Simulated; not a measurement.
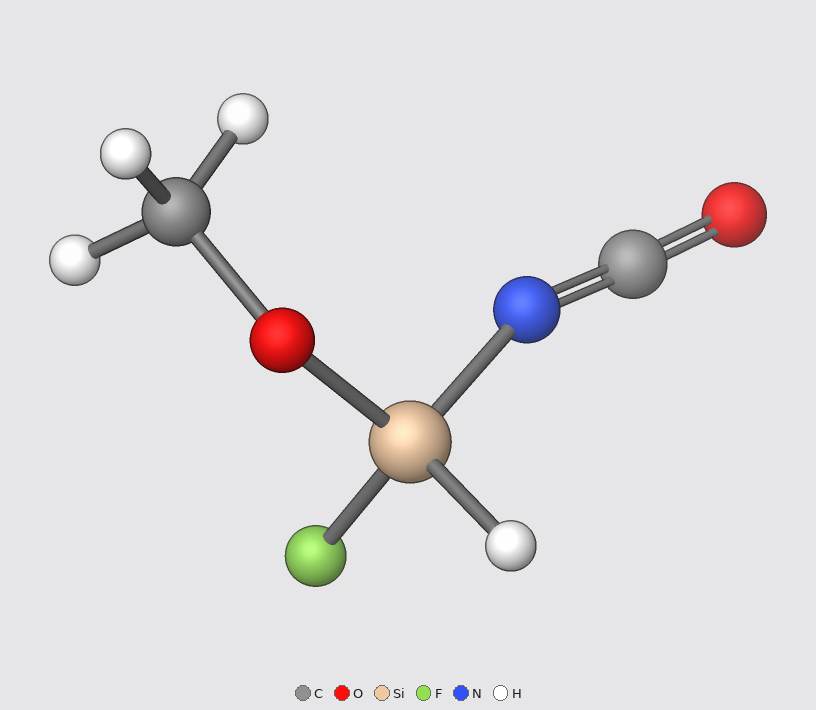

Ball-and-stick drawing of a structure. Multiple sticks mark multiple bonds (one Kekulé form).

The computed structure is the end point of a PBE0-D4/def2-TZVP optimisation.

**Give the formula.**

C2H4FNO2Si, 11 atoms: 2 carbon, 4 hydrogen, 1 fluorine, 1 nitrogen, 2 oxygen and 1 silicon.

**How many bonds of each kind are drawn?**

3 C–H, 2 C–O, 1 O–Si, 1 F–Si, 1 N–Si, 1 C–N, 1 Si–H.

**Which point group does it belong to?**

C1.

**Write the SMILES.**

CO[Si@@H](F)N=C=O

**Name some functional groups or characteristic bonds that it holds.**

Among them: Si–H bond, Si–O bond, Si–N bond.

More results for the same structure follow; atom numbers are the same in all pictures, views and colours differ.

## Vibrations

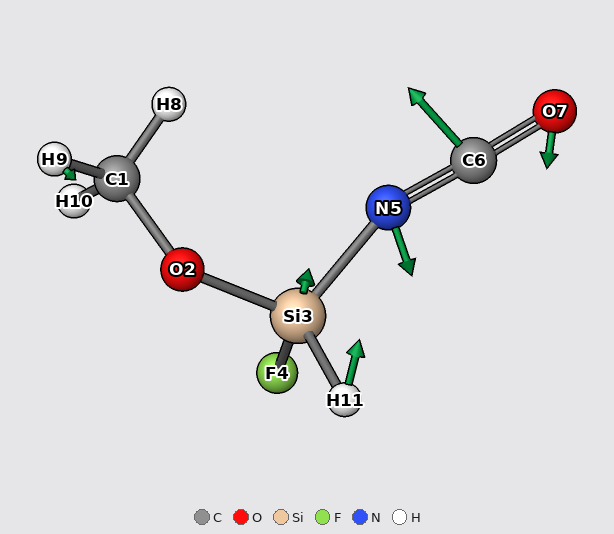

The arrows show one normal mode. Harmonic vibrations computed with RKS PBE0-D4/def2-TZVP at a stationary point of the same level.

**At what wavenumber does it lie?**

663 cm⁻¹; it is mode 11 of 27 counted from the lowest.

## Dipole moment

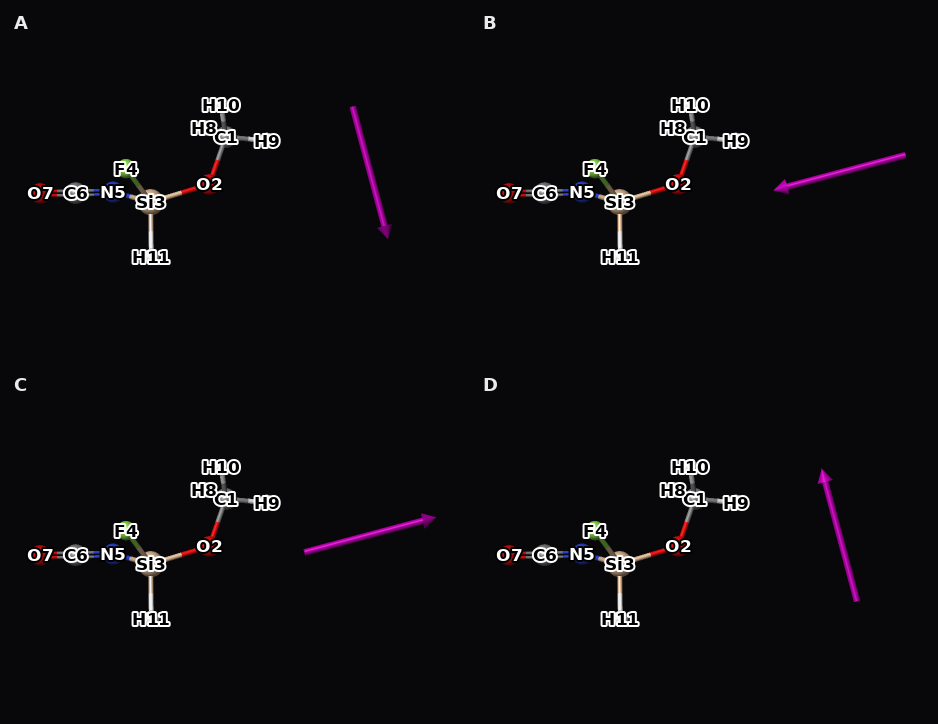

The same molecule four times, each with an arrow. Method: RKS PBE-D4/def2-TZVPP.

**Which arrow points along the dipole moment, from the negative to the positive end?**

C. The dipole moment is 1.70 D; it points from the side of O7 to the side of H9 (the outermost atoms at the two ends).

## Charges

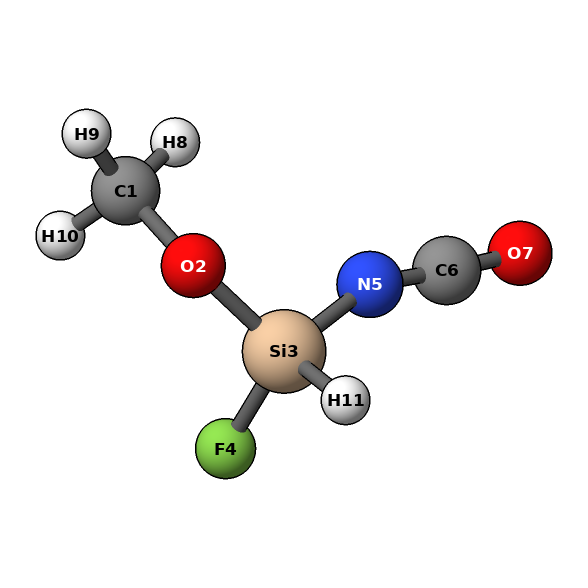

The questions are on Mulliken charges. Method: RKS r2SCAN-D4/def2-TZVPP.

Give the Mulliken charges atom by atom.

```tsv
atom	value (e)
C1	0.00
O2	−0.36
Si3	0.73
F4	−0.31
N5	−0.29
C6	0.30
O7	−0.22
H8	0.07
H9	0.07
H10	0.07
H11	−0.07
```

Mulliken values depend strongly on the basis set and can even reverse the polarity of a bond.

Wall-clock times with 11 atoms in the input: r2SCAN-D4/def2-TZVPP single point, 7.5 s; PBE-D4/def2-TZVPP single point, 12 s; PBE0-D4/def2-TZVP vibrational analysis, 68 s; PBE0-D4/def2-TZVP relaxation, 76 s. They ran on one NVIDIA H100 GPU, with 2 threads of AMD EPYC 7R13. Launch command: `dft run in.yaml --threads 2 --pin off --events-out ev --progress --plain --max-ram 32768MiB --backend cuda --devices 0, --max-vram 18GiB`. This isn't a like-for-like benchmark. The hosts and some GPUs were shared with other jobs. The program was a development build.
